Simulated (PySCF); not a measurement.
## Electronic structure of C₅H₈N₂ (SMILES C=C/C(C)=N/N=C) in real space

Input file:

```
{"job": {"kind": "uv", "xc": "CAM-B3LYP", "basis": "def2-SVPD", "nstates": 8, "ntriplets": 3}, "charge": 0, "multiplicity": 1}
C     -2.668405     0.093528    -0.375093
C     -1.603014     0.617548     0.224243
C     -0.266232     0.059152     0.197436
C     -0.008259    -1.260921    -0.477066
N      0.651408     0.751738     0.752445
N      1.860760     0.482593     1.044245
C      2.943127     0.821219     0.491153
H     -3.632046     0.568963    -0.319128
H     -2.621838    -0.819743    -0.942828
H     -1.688528     1.541933     0.778918
H     -0.195872    -1.181423    -1.547253
H      1.025094    -1.564748    -0.321442
H     -0.666045    -2.026794    -0.070095
H      3.857687     0.613484     1.020329
H      3.007749     1.311460    -0.477777
```

Command:

```sh
OMP_NUM_THREADS=1 python probes_run.py task.json out
```

Geometry: GFN2-xTB.

The calculation used CAM-B3LYP/def2-SVPD, SCF density, gas phase in PySCF.

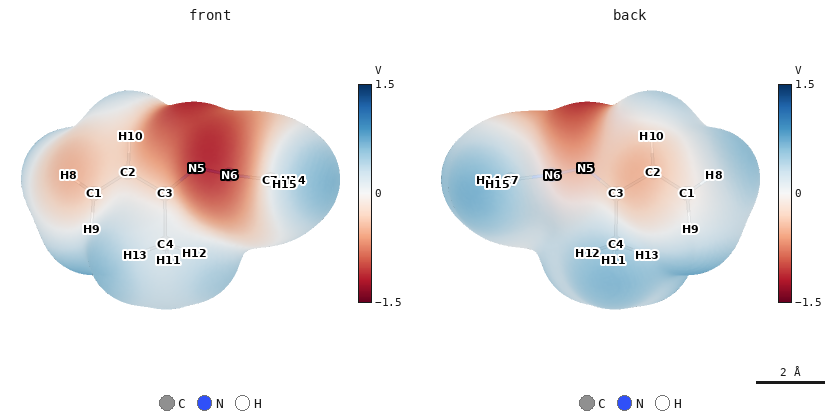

Figure 1. The molecular electrostatic potential painted on the density surface at 0.001 e/bohr³, seen from the front and from behind; red is negative and blue positive.

> Describe the electrostatic potential map.

The most negative region (about −1.2 V) lies over N5 and N6, the most positive (about +0.7 V) over H9, H11 and H15.

> What dipole moment does the calculation give?

Its dipole moment is 1.82 D.

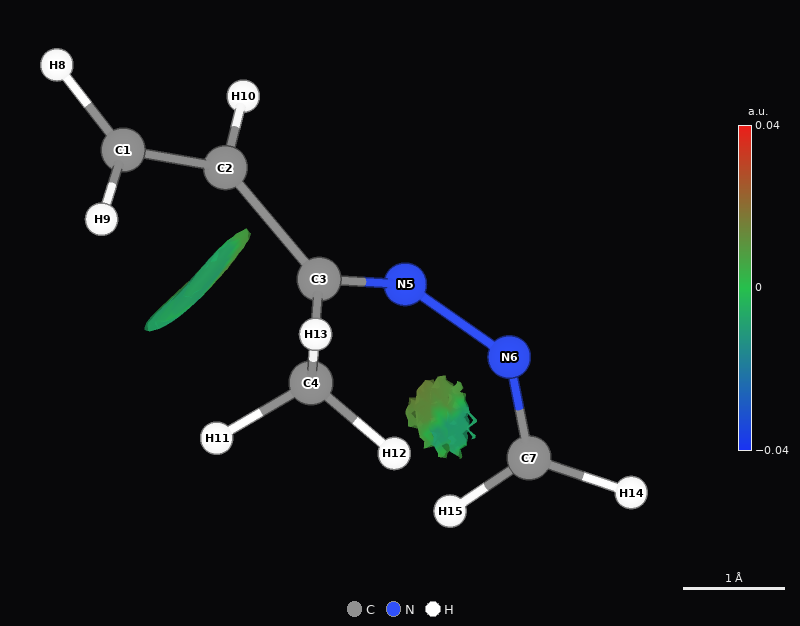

Figure 2. Non-covalent interaction (NCI) plot: the surface where the reduced density gradient is 0.6, for densities under 0.05 a.u., coloured by sign(λ₂)ρ; seen at an oblique angle.

> Which non-covalent interactions does the plot reveal?

Between H9 and C1 on one side and C4 and C3 on the other: a weak contact, attractive (blue-green) on one side and crowded (olive to red) on the other; near H12, N6 and N5: mostly steric crowding (olive to red).

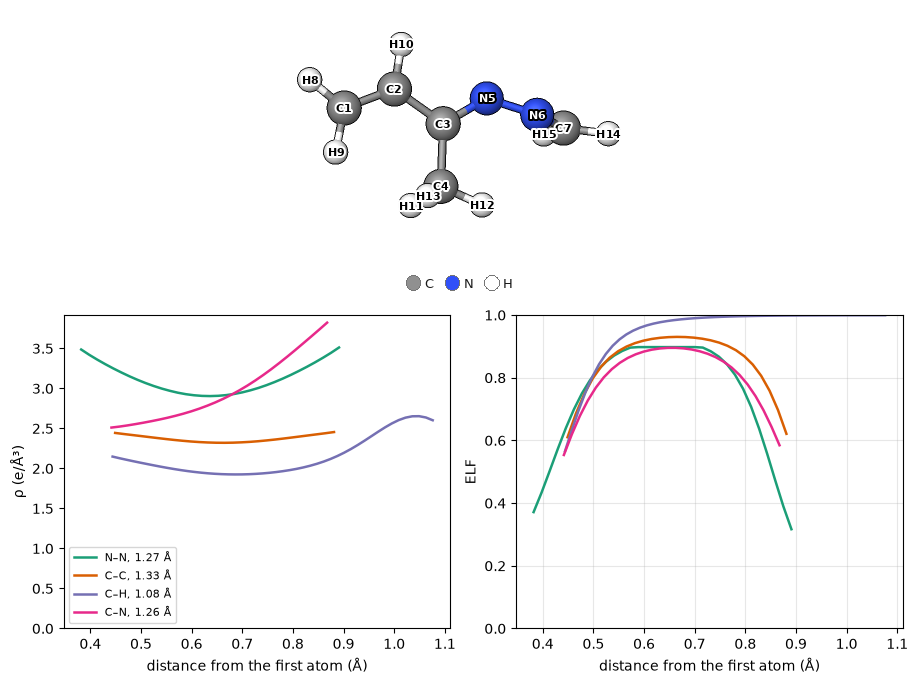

Figure 3. Total electron density and ELF along straight lines between neighbouring atoms. The curves leave out the atomic cores. The structure is drawn too.

> Compare the contacts.

N–N (1.27 Å): ρ is about 2.9 e/Å³ halfway; the ELF peaks at about 0.90 between the atoms; localised, covalent bonding.
C–C (1.33 Å): the density is about 2.3 e/Å³ at the midpoint; the ELF peaks at about 0.95 between the atoms (a short, multiple covalent bond).
C–H (1.08 Å): the density is about 2 e/Å³ at the midpoint; the ELF climbs to about 1 towards the hydrogen, as it does in any bond to H; an ordinary covalent bond to hydrogen.
C–N (1.26 Å): ρ at the midpoint is about 2.8 e/Å³; the ELF peaks at about 0.90 between the atoms: a multiple bond.

The TDDFT CAM-B3LYP/def2-SVPD run behind this (15 atoms in its input) took 52 s of wall time on one thread of Intel Xeon Platinum 8375C, with a peak memory of 0.92 GiB. The host was shared with other jobs.
